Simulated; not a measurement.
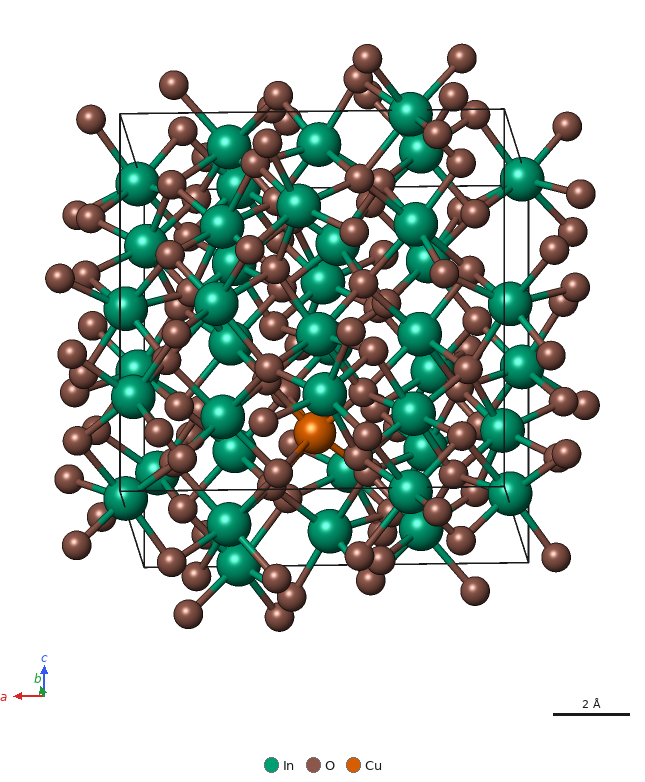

*The input geometry (ball-and-stick view of the cell of the calculation, seen at an oblique angle; bonded neighbours outside the cell are drawn too).*

Near neighbours in the crystal (not all of them lie inside the picture): In has 6 O at 2.06 to 2.33 Å; O has 4 In at 2.12 to 2.28 Å; O has 1 Cu at 1.89 to 2.34 Å and 3 In at 2.10 to 2.33 Å; O has 3 In at 2.06 to 2.17 Å; Cu has 6 O at 1.89 to 2.34 Å.

## In30CuO48 (charge −1): single-point calculation (part 1 of 3)

The run: single-point calculation of In30CuO48 (defect cell, 79 atoms in the cell, total charge −1). Method and program: DFT, HSE06, PAW, plane waves (unnamed code).

The input:
```yaml
crystal:
  lattice:
    - [10.161438, 0.000000, 0.000000]
    - [0.000000, 10.161438, 0.000000]
    - [0.000000, 0.000000, 10.161438]
  atoms:
    - { symbol: In, position: [0.251800, 0.249697, 0.252784] }
    - { symbol: In, position: [0.467081, 0.999882, 0.249944] }
    - { symbol: In, position: [0.249869, 0.468563, 0.998411] }
    - { symbol: In, position: [0.751782, 0.035778, 0.998276] }
    - { symbol: In, position: [0.000798, 0.249303, 0.468233] }
    - { symbol: In, position: [0.000665, 0.750328, 0.031405] }
    - { symbol: In, position: [0.036123, 0.499831, 0.249841] }
    - { symbol: In, position: [0.246463, 0.034165, 0.503302] }
    - { symbol: In, position: [0.500532, 0.253833, 0.038464] }
    - { symbol: In, position: [0.745393, 0.536851, 0.002392] }
    - { symbol: In, position: [0.246296, 0.965789, 0.996113] }
    - { symbol: In, position: [0.497969, 0.247406, 0.537681] }
    - { symbol: In, position: [0.534770, 0.999776, 0.749946] }
    - { symbol: In, position: [0.965236, 0.999870, 0.249790] }
    - { symbol: In, position: [0.748362, 0.251065, 0.254994] }
    - { symbol: In, position: [0.745419, 0.462507, 0.497291] }
    - { symbol: In, position: [0.249826, 0.530881, 0.501354] }
    - { symbol: In, position: [0.000528, 0.751979, 0.533725] }
    - { symbol: In, position: [0.001045, 0.247299, 0.965812] }
    - { symbol: In, position: [0.251816, 0.749836, 0.246728] }
    - { symbol: In, position: [0.500641, 0.745483, 0.461193] }
    - { symbol: In, position: [0.245766, 0.245892, 0.752654] }
    - { symbol: In, position: [0.464556, 0.499764, 0.750007] }
    - { symbol: In, position: [0.750071, 0.750723, 0.748686] }
    - { symbol: In, position: [0.245705, 0.753480, 0.747331] }
    - { symbol: In, position: [0.748267, 0.748446, 0.244544] }
    - { symbol: In, position: [0.750190, 0.248674, 0.751177] }
    - { symbol: In, position: [0.962554, 0.499777, 0.749932] }
    - { symbol: In, position: [0.751598, 0.963823, 0.501289] }
    - { symbol: In, position: [0.497908, 0.752178, 0.962204] }
    - { symbol: O, position: [0.389584, 0.150578, 0.384103] }
    - { symbol: O, position: [0.610100, 0.337787, 0.388815] }
    - { symbol: O, position: [0.123073, 0.167783, 0.607700] }
    - { symbol: O, position: [0.391985, 0.400557, 0.164003] }
    - { symbol: O, position: [0.392356, 0.599315, 0.335093] }
    - { symbol: O, position: [0.619517, 0.112380, 0.155383] }
    - { symbol: O, position: [0.156404, 0.382904, 0.388239] }
    - { symbol: O, position: [0.345632, 0.381563, 0.613953] }
    - { symbol: O, position: [0.156283, 0.616725, 0.111451] }
    - { symbol: O, position: [0.116287, 0.346165, 0.118220] }
    - { symbol: O, position: [0.117339, 0.109847, 0.342511] }
    - { symbol: O, position: [0.348607, 0.121415, 0.112905] }
    - { symbol: O, position: [0.609533, 0.660989, 0.111281] }
    - { symbol: O, position: [0.389424, 0.849166, 0.115666] }
    - { symbol: O, position: [0.845627, 0.883301, 0.107847] }
    - { symbol: O, position: [0.642804, 0.397438, 0.130966] }
    - { symbol: O, position: [0.877578, 0.116973, 0.850798] }
    - { symbol: O, position: [0.655106, 0.115190, 0.611942] }
    - { symbol: O, position: [0.845694, 0.116156, 0.391591] }
    - { symbol: O, position: [0.383767, 0.109412, 0.656956] }
    - { symbol: O, position: [0.887208, 0.346660, 0.618959] }
    - { symbol: O, position: [0.889153, 0.158925, 0.121988] }
    - { symbol: O, position: [0.884315, 0.389533, 0.346557] }
    - { symbol: O, position: [0.884239, 0.610121, 0.153139] }
    - { symbol: O, position: [0.123163, 0.831593, 0.892238] }
    - { symbol: O, position: [0.114102, 0.607201, 0.652724] }
    - { symbol: O, position: [0.114159, 0.392747, 0.846825] }
    - { symbol: O, position: [0.116412, 0.653561, 0.381541] }
    - { symbol: O, position: [0.619175, 0.886988, 0.344341] }
    - { symbol: O, position: [0.117340, 0.889867, 0.157337] }
    - { symbol: O, position: [0.348125, 0.877987, 0.387328] }
    - { symbol: O, position: [0.164259, 0.869088, 0.592291] }
    - { symbol: O, position: [0.345761, 0.617979, 0.885795] }
    - { symbol: O, position: [0.388556, 0.347612, 0.887564] }
    - { symbol: O, position: [0.606297, 0.157907, 0.884952] }
    - { symbol: O, position: [0.165593, 0.131712, 0.908464] }
    - { symbol: O, position: [0.887169, 0.652845, 0.880679] }
    - { symbol: O, position: [0.877087, 0.882244, 0.648568] }
    - { symbol: O, position: [0.655095, 0.884220, 0.887900] }
    - { symbol: O, position: [0.606217, 0.841427, 0.614789] }
    - { symbol: O, position: [0.388349, 0.652112, 0.612077] }
    - { symbol: O, position: [0.889062, 0.840901, 0.377504] }
    - { symbol: O, position: [0.616929, 0.611020, 0.842418] }
    - { symbol: O, position: [0.616973, 0.388625, 0.657548] }
    - { symbol: O, position: [0.383763, 0.890198, 0.842749] }
    - { symbol: O, position: [0.839815, 0.616197, 0.602827] }
    - { symbol: O, position: [0.643028, 0.602090, 0.369056] }
    - { symbol: O, position: [0.839840, 0.383179, 0.896906] }
    - { symbol: Cu, position: [0.524246, 0.499943, 0.249439], spin: 4 }
  symmetry: { detect: false }
kpoints:
  mp_grid: { grid: [1, 1, 1], shift: [0.25, 0.25, 0.25] }
hamiltonian:
  xc: hse06
total_charge: -1
magnetization:
  spin_polarized: true
scf:
  occupations: { method: fermi_dirac, width: 0.01 }
output:
  forces: true
  eigenvalues: true
  populations: true
  charged_corrections: { epsilon: 9 }
  eigenstates: { kpoints: [[0.25, 0.25, 0.25]], e_range: [-6.0, 6.0], localisation: true }
```

Machine: 1 × NVIDIA H100 80GB HBM3, 4 threads of AMD EPYC, 45 GiB of memory available, shared host.

Run as:
```bash
dft run in.yaml --threads 4 --pin off --max-ram 42750MiB --runs-dir r --events-out ev --progress --plain --backend cuda --devices 0, --max-vram 37GiB
```

Log:
```
Pseudopotentials: kind: paw
Functional definition: HSE06
  parameter a = 0.25
  parameter omega = 0.11/bohr
  exchange = pbe_x - a*pbe_x_sr(omega) + a*exact_x_sr(omega)
  correlation = pbe_c
Crystal: 79 atoms, lattice volume = 1049.217 Å³
Basis set: ecut = 420 eV, 20377 PW (Γ), exchange–correlation on 144×144×144 points (8 copies of the dense FFT grid, shifted against one another)
Bands: 430, of which v1, the nominal top of the filled ones, is band 349 counted from 1 (348 counted from 0)
Symmetry: 1 space group operations
k-points: 1
Non-local potential: In, projectors of the file, l = 0: 2, l = 1: 2, l = 2: 2, l = 3: 2
Non-local potential: O, projectors of the file, l = 0: 2, l = 1: 2, l = 2: 1
Non-local potential: Cu, projectors of the file, l = 0: 3, l = 1: 2, l = 2: 3, l = 3: 1
PAW form: soft (Blöchl's): semilocal exchange-correlation on the pseudo side does not see the compensation charge
PAW frozen core: In, regenerated for the run's functional, and the local potential with it (the file was generated under x = pbe(κ = 0.804, μ = 0.2195149727645171), c = pbe(β = 0.06672455060314922))
PAW frozen core: O, regenerated for the run's functional, and the local potential with it (the file was generated under x = pbe(κ = 0.804, μ = 0.2195149727645171), c = pbe(β = 0.06672455060314922))
PAW frozen core: Cu, regenerated for the run's functional, and the local potential with it (the file was generated under x = pbe(κ = 0.804, μ = 0.2195149727645171), c = pbe(β = 0.06672455060314922))
PAW one-centre angular grid: In, 590 points (default); XC on 64 Gauss nodes
PAW one-centre angular grid: O, 110 points (default); XC on 96 Gauss nodes
PAW one-centre angular grid: Cu, 590 points (default); XC on 64 Gauss nodes
Initial density: superposition of atomic densities (chi_scale 0.1, normalization cell, long waves kept (reshape's long-wave potential 0.22 eV rms))
Starting moments: Σ|m| = 4 μB on 1 of 79 sites
Initial wavefunctions: pseudopotential atomic-orbital guess
Functional: x = pbe(κ = 0.804, μ = 0.2195149727645171), c = pbe(β = 0.06672455060314922), warm-up for x = pbe(κ = 0.804, μ = 0.2195149727645171) + 0.25 (exact − pbe) at short range (hse, ω = 0.20786987370883472 Å⁻¹), c = pbe(β = 0.06672455060314922); HSE06 as pw.x's `hse` composes it (authors' and Libxc's form: `xc: wpbeh`)
iter 1 solved again at ethr=1.87e-2 eV; its pass at ethr=1.00e-1 eV (dr2=1.30e2 eV) is discarded
SCF iter   1: F=—  HF=-201793.991103 eV  |F-HF|=—  |Δ(HF+E_count)|=         —  Δρ=6.01e-2 (↑6.01e-2 ↓5.31e-2)  dr2=1.29e2  dr2_m=4.27e-1  M=4.000 μB ∫|m|=4.017 μB  β_m=0.30  ethr=1.87e-2  ⟨swp⟩=3.0  Hψ=4194  notcnv=0
preconditioner: auto → none  [insulator: Δε(μ)=0.053 eV  Ē_g=16.512 eV  σ=0.010 eV  W_gap=0.87  n_scr=256 (ndim 8)  ℏωp=30.1 eV  f_vac=0.011  D(μ)=12.17/eV (n_scr^D=56)]
SCF iter   2: F=—  HF=-201818.337052 eV  |F-HF|=—  |Δ(HF+E_count)|=    2.43e1  Δρ=1.07e-1 (↑3.33e-2 ↓1.07e-1)  dr2=1.55e2  dr2_m=3.36e1  M=0.001 μB ∫|m|=0.282 μB  β_m=0.30  ethr=1.84e-2  ⟨swp⟩=6.0  Hψ=2161  notcnv=0
SCF iter   3: F=—  HF=-201788.361371 eV  |F-HF|=—  |Δ(HF+E_count)|=    3.00e1  Δρ=6.60e-2 (↑3.10e-2 ↓6.60e-2)  dr2=4.80e1  dr2_m=1.47e1  M=0.012 μB ∫|m|=0.371 μB  β_m=0.30  ethr=1.84e-2  ⟨swp⟩=6.0  Hψ=1986  notcnv=0
SCF iter   4: F=—  HF=-201784.956874 eV  |F-HF|=—  |Δ(HF+E_count)|=    3.40e0  Δρ=4.97e-2 (↑2.59e-2 ↓4.97e-2)  dr2=5.42e1  dr2_m=7.76e0  M=0.006 μB ∫|m|=0.181 μB  β_m=0.30  ethr=6.88e-3  ⟨swp⟩=5.0  Hψ=1980  notcnv=0
SCF iter   5: F=—  HF=-201814.003284 eV  |F-HF|=—  |Δ(HF+E_count)|=    2.90e1  Δρ=1.62e-1 (↑1.62e-1 ↓1.23e-1)  dr2=9.63e2  dr2_m=3.71e0  M=0.002 μB ∫|m|=0.310 μB  β_m=0.30  ethr=6.88e-3  ⟨swp⟩=8.0  Hψ=2094  notcnv=0  defer=4
SCF iter   6: F=—  HF=-201785.807818 eV  |F-HF|=—  |Δ(HF+E_count)|=    2.82e1  Δρ=3.84e-2 (↑1.57e-2 ↓3.84e-2)  dr2=4.04e1  dr2_m=2.11e0  M=0.078 μB ∫|m|=0.168 μB  β_m=0.30  ethr=6.88e-3  ⟨swp⟩=6.0  Hψ=2200  notcnv=0
SCF iter   7: F=—  HF=-201783.610828 eV  |F-HF|=—  |Δ(HF+E_count)|=    2.20e0  Δρ=2.36e-2 (↑1.01e-2 ↓2.36e-2)  dr2=1.18e1  dr2_m=8.43e-1  M=0.020 μB ∫|m|=0.218 μB  β_m=0.30  ethr=5.78e-3  ⟨swp⟩=2.5  Hψ=1721  notcnv=0
SCF iter   8: F=—  HF=-201784.718773 eV  |F-HF|=—  |Δ(HF+E_count)|=    1.11e0  Δρ=3.03e-2 (↑3.03e-2 ↓2.08e-2)  dr2=3.12e1  dr2_m=2.62e-1  M=0.000 μB ∫|m|=0.366 μB  β_m=0.30  ethr=1.69e-3  ⟨swp⟩=7.0  Hψ=1979  notcnv=0  defer=4
SCF iter   9: F=—  HF=-201783.024108 eV  |F-HF|=—  |Δ(HF+E_count)|=    1.69e0  Δρ=1.49e-2 (↑1.26e-2 ↓1.49e-2)  dr2=1.04e1  dr2_m=2.74e-1  M=0.000 μB ∫|m|=0.165 μB  β_m=0.30  ethr=1.69e-3  ⟨swp⟩=5.0  Hψ=1870  notcnv=0
SCF iter  10: F=—  HF=-201783.164833 eV  |F-HF|=—  |Δ(HF+E_count)|=   1.41e-1  Δρ=1.60e-2 (↑1.44e-2 ↓1.60e-2)  dr2=1.34e1  dr2_m=1.57e-1  M=0.000 μB ∫|m|=0.125 μB  β_m=0.30  ethr=1.49e-3  ⟨swp⟩=3.0  Hψ=1760  notcnv=0
Mixer restart at iter 10: flushing history
spin-set hold released at iteration 10 (site moments contracting): the magnetisation degrees of freedom join the quasi-Newton model from the next iteration; the mixer history was flushed
SCF iter  11: F=—  HF=-201787.463194 eV  |F-HF|=—  |Δ(HF+E_count)|=    4.30e0  Δρ=2.68e-2 (↑2.68e-2 ↓2.37e-2)  dr2=3.73e1  dr2_m=4.37e-2  M=0.001 μB ∫|m|=0.211 μB  β_m=0.17  ethr=1.49e-3  ⟨swp⟩=9.0  Hψ=2414  notcnv=0  defer=4  recentre
SCF iter  12: F=—  HF=-201783.541158 eV  |F-HF|=—  |Δ(HF+E_count)|=    3.92e0  Δρ=1.65e-2 (↑1.48e-2 ↓1.65e-2)  dr2=1.54e1  dr2_m=5.48e-2  M=0.214 μB ∫|m|=0.533 μB  β_m=0.14  ethr=1.49e-3  ⟨swp⟩=6.0  Hψ=2173  notcnv=0
SCF iter  13: F=—  HF=-201782.816017 eV  |F-HF|=—  |Δ(HF+E_count)|=   7.25e-1  Δρ=8.44e-3 (↑8.35e-3 ↓8.44e-3)  dr2=3.92e0  dr2_m=5.65e-2  M=0.227 μB ∫|m|=0.503 μB  β_m=0.14  ethr=1.49e-3  ⟨swp⟩=3.0  Hψ=1751  notcnv=0
SCF iter  14: F=—  HF=-201782.712369 eV  |F-HF|=—  |Δ(HF+E_count)|=   1.04e-1  Δρ=8.68e-3 (↑8.68e-3 ↓8.49e-3)  dr2=4.24e0  dr2_m=5.06e-2  M=0.431 μB ∫|m|=0.562 μB  β_m=0.15  ethr=5.61e-4  ⟨swp⟩=4.0  Hψ=1791  notcnv=0
SCF iter  15: F=—  HF=-201782.489437 eV  |F-HF|=—  |Δ(HF+E_count)|=   2.23e-1  Δρ=8.53e-3 (↑6.91e-3 ↓8.53e-3)  dr2=3.57e0  dr2_m=6.68e-2  M=0.355 μB ∫|m|=0.846 μB  β_m=0.07  ethr=5.61e-4  ⟨swp⟩=5.0  Hψ=1801  notcnv=0
SCF iter  16: F=—  HF=-201782.533310 eV  |F-HF|=—  |Δ(HF+E_count)|=   4.39e-2  Δρ=1.04e-2 (↑8.79e-3 ↓1.04e-2)  dr2=5.16e0  dr2_m=1.05e-1  M=0.000 μB ∫|m|=0.132 μB  β_m=0.04  ethr=5.11e-4  ⟨swp⟩=11.0  Hψ=1845  notcnv=0  defer=2
SCF iter  17: F=—  HF=-201782.515408 eV  |F-HF|=—  |Δ(HF+E_count)|=   1.79e-2  Δρ=1.11e-2 (↑9.50e-3 ↓1.11e-2)  dr2=6.25e0  dr2_m=9.47e-2  M=-0.000 μB ∫|m|=0.135 μB  β_m=0.07  ethr=5.11e-4  ⟨swp⟩=4.0  Hψ=1738  notcnv=0
SCF iter  18: F=—  HF=-201782.492278 eV  |F-HF|=—  |Δ(HF+E_count)|=   2.31e-2  Δρ=1.30e-2 (↑1.27e-2 ↓1.30e-2)  dr2=1.03e1  dr2_m=6.48e-2  M=-0.009 μB ∫|m|=0.187 μB  β_m=0.06  ethr=5.11e-4  ⟨swp⟩=3.0  Hψ=1738  notcnv=0
SCF iter  19: F=—  HF=-201782.603170 eV  |F-HF|=—  |Δ(HF+E_count)|=   1.11e-1  Δρ=1.43e-2 (↑1.38e-2 ↓1.43e-2)  dr2=1.25e1  dr2_m=6.23e-2  M=-0.000 μB ∫|m|=0.153 μB  β_m=0.02  ethr=5.11e-4  ⟨swp⟩=2.0  Hψ=1720  notcnv=0
Initial density: handed on by an earlier stage of this run
Starting moments: Σ|m| = 4 μB on 1 of 79 sites; this step starts from the density that it was given
Initial wavefunctions: those handed on with the density
Functional: x = pbe(κ = 0.804, μ = 0.2195149727645171) + 0.25 (exact − pbe) at short range (hse, ω = 0.20786987370883472 Å⁻¹), c = pbe(β = 0.06672455060314922); HSE06 as pw.x's `hse` composes it (authors' and Libxc's form: `xc: wpbeh`)
Exchange kernel: α = 0.2500, screened, ω = 0.2079 Å⁻¹, Wigner–Seitz truncation, v(0) = 913.4893 eV·Å³, q-mesh 1×1×1, nearest image of the exchange supercell L = 10.16 Å, pair-density grid 50×50×50, without the augmentation charges, whose exchange is taken in its separable form (sized by the pseudopotential files, 72×72×72 at the most)
Frozen-core exchange: fock
preconditioner: auto → none  [insulator: Δε(μ)=0.147 eV  Ē_g=18.410 eV  σ=0.010 eV  W_gap=1.00  n_scr=256 (ndim 8)  ℏωp=30.1 eV  f_vac=0.065  D(μ)=0.13/eV (n_scr^D=0)]
hybrid outer 1: dexx = +3.646e-1 eV, tail = 7.60e-1 eV
preconditioner: auto → none  [insulator: Δε(μ)=0.229 eV  Ē_g=18.418 eV  σ=0.010 eV  W_gap=1.00  n_scr=256 (ndim 8)  ℏωp=30.1 eV  f_vac=0.072  D(μ)=0.00/eV (n_scr^D=0)]
hybrid outer 2: dexx = +3.788e-2 eV, tail = 8.34e-1 eV, magnetization grown 1.0825 times (not accepted), Δε = 2.43e-1 eV (about 7.10e-1 eV left of the loop's levels), ΔF = 1.59e-1 eV/Å (tail 1.54e0)
preconditioner: auto → none  [insulator: Δε(μ)=0.292 eV  Ē_g=18.419 eV  σ=0.010 eV  W_gap=1.00  n_scr=256 (ndim 8)  ℏωp=30.1 eV  f_vac=0.072  D(μ)=0.00/eV (n_scr^D=0)]
hybrid outer 3: dexx = +3.408e-2 eV, tail = 7.17e-1 eV, magnetization grown 1.0695 times (not accepted), Δε = 2.98e-1 eV (about 1.40e0 eV left of the loop's levels), ΔF = 1.44e-1 eV/Å (tail 2.64e0)
preconditioner: auto → none  [insulator: Δε(μ)=0.353 eV  Ē_g=18.420 eV  σ=0.010 eV  W_gap=1.00  n_scr=256 (ndim 8)  ℏωp=30.1 eV  f_vac=0.073  D(μ)=0.00/eV (n_scr^D=0)]
hybrid outer 4: dexx = +3.161e-2 eV, tail = 8.86e-1 eV, magnetization grown 1.0687 times (not accepted), Δε = 2.69e-1 eV (about 5.43e-1 eV left of the loop's levels), ΔF = 1.32e-1 eV/Å (tail 3.46e0)
preconditioner: auto → none  [insulator: Δε(μ)=0.424 eV  Ē_g=18.420 eV  σ=0.010 eV  W_gap=1.00  n_scr=256 (ndim 8)  ℏωp=30.1 eV  f_vac=0.073  D(μ)=0.00/eV (n_scr^D=0)]
hybrid outer 5: dexx = +2.247e-2 eV, tail = 4.96e-1 eV, Δε = 2.30e-1 eV (about 6.84e-1 eV left of the loop's levels), ΔF = 1.15e-1 eV/Å (tail 3.02e0)
preconditioner: auto → none  [insulator: Δε(μ)=0.491 eV  Ē_g=18.420 eV  σ=0.010 eV  W_gap=1.00  n_scr=256 (ndim 8)  ℏωp=30.1 eV  f_vac=0.073  D(μ)=0.00/eV (n_scr^D=0)]
Mixer restart at iter 10: flushing history
hybrid outer 6: dexx = +2.266e-1 eV, tail = 3.40e-2 eV, Δε = 4.45e-1 eV (about 2.39e-1 eV left of the loop's levels), ΔF = 4.67e-1 eV/Å (tail 4.30e-1)
preconditioner: auto → none  [insulator: Δε(μ)=0.575 eV  Ē_g=18.421 eV  σ=0.010 eV  W_gap=1.00  n_scr=256 (ndim 8)  ℏωp=30.1 eV  f_vac=0.073  D(μ)=0.00/eV (n_scr^D=0)]
hybrid outer 7: dexx = +2.609e-1 eV, tail = 9.38e-4 eV, Δε = 4.95e-1 eV (about 8.96e-2 eV left of the loop's levels), ΔF = 3.40e-1 eV/Å (tail 2.41e-1)
preconditioner: auto → none  [insulator: Δε(μ)=0.587 eV  Ē_g=18.424 eV  σ=0.010 eV  W_gap=1.00  n_scr=256 (ndim 8)  ℏωp=30.1 eV  f_vac=0.072  D(μ)=0.00/eV (n_scr^D=0)]
hybrid outer 8: dexx = +4.706e-4 eV, tail = 3.55e-6 eV, magnetization grown 1.2042 times (not accepted), Δε = 1.90e-2 eV (about 8.01e-3 eV left of the loop's levels), ΔF = 2.72e-2 eV/Å (tail 3.89e-2)
preconditioner: auto → none  [insulator: Δε(μ)=0.586 eV  Ē_g=18.424 eV  σ=0.010 eV  W_gap=1.00  n_scr=256 (ndim 8)  ℏωp=30.1 eV  f_vac=0.073  D(μ)=0.00/eV (n_scr^D=0)]
SCF iter  18: F=-201888.012146 eV  HF=-201888.012146 eV  |F-HF|=2.33e-10  |Δ(HF+E_count)|=  4.07e-10  Δρ=1.21e-7 (↑1.21e-7 ↓8.57e-8)  dr2=3.15e-10  dr2_m=3.73e-11  M=-2.000 μB ∫|m|=2.964 μB  ethr=1.93e-11 (applied; sched 1.00e-12)  ⟨swp⟩=2.0  Hψ=1558  notcnv=0
SCF 10 converged in 18 iterations: F = -201888.012146 eV  dr2 = 3.15e-10
  Residual-converged pass: ⟨swp⟩=3.5  Hψ=1846  notcnv=0  max |occ|·‖R‖ = 2.2e-7 eV (tolerance 2.7e-7 eV)  dr2=3.45e-10  dr2_m=4.07e-11  dr2_onsite=4.98e-11  max |Δocc| = 6.1e-22
  greatest PAW one-centre occupation: 1.000 electrons in one spin orbital (limit 2), on the Cu atom at site 78 (counted from 0), in its partial waves of l = 0
hybrid outer 9: dexx = +6.802e-6 eV, tail = 4.68e-8 eV, Δε = 3.45e-3 eV (about 1.47e-3 eV left of the loop's levels), ΔF = 3.35e-3 eV/Å (tail 2.19e-3)
```
